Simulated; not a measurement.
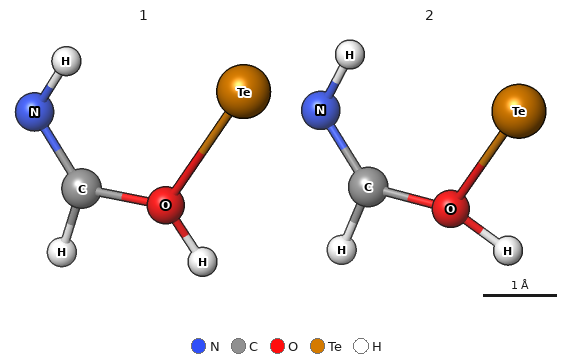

Two geometries of CH3NOTe, drawn at one scale. One is the start of a relaxation, the other its converged end. Style: ball-and-stick. Shown at a tilt.

Theory: RKS PBE0-D4/def2-SVP. Set-up: no spin polarisation; force threshold 0.02 eV/Å; at most 50 steps.

Question: Which of the two is the end point?

Answer: Structure 1 is the relaxed one. The run was meant to prepare an end point of a later path (hydrogen shift) calculation, from a guessed geometry; whether the relaxed structure still is that end point isn't judged here. The largest moves after the best rigid fit, 0.32 Å, are those of Te and H atoms. Largest moves by element: Te 0.32 Å, H 0.31 Å, O 0.07 Å, C 0.07 Å, N 0.03 Å. Some distances before and after: H–Te 2.349 → 2.826 Å, C–Te 2.941 → 3.250 Å, O–Te 2.022 → 2.248 Å, C–O 1.330 → 1.397 Å. Among the angles between lasting bonds that change: C–O–H 137.6° → 114.9°, Te–O–H 96.4° → 117.3°, N–C–O 131.4° → 123.8°. The energy falls by 0.843 eV in 7 accepted moves (8 points after the start). Largest force component: 3.5 eV/Å at the start, 0.0058 eV/Å at the end. The line search rejected the trial step at point 5 of the run, counted from 0.

Run time: the PBE0-D4/def2-SVP relaxation behind this (7 atoms in its input) took 16 s of wall time on 2 threads of Intel Xeon Platinum 8488C (Sapphire Rapids), with a peak memory of 0.19 GiB. Launch command: `dft run input.yaml --threads 2 --pin off --max-ram 3072MiB --backend cpu --events-out ev --progress --plain --runs-dir out`. The host was shared, and the program was a development build.
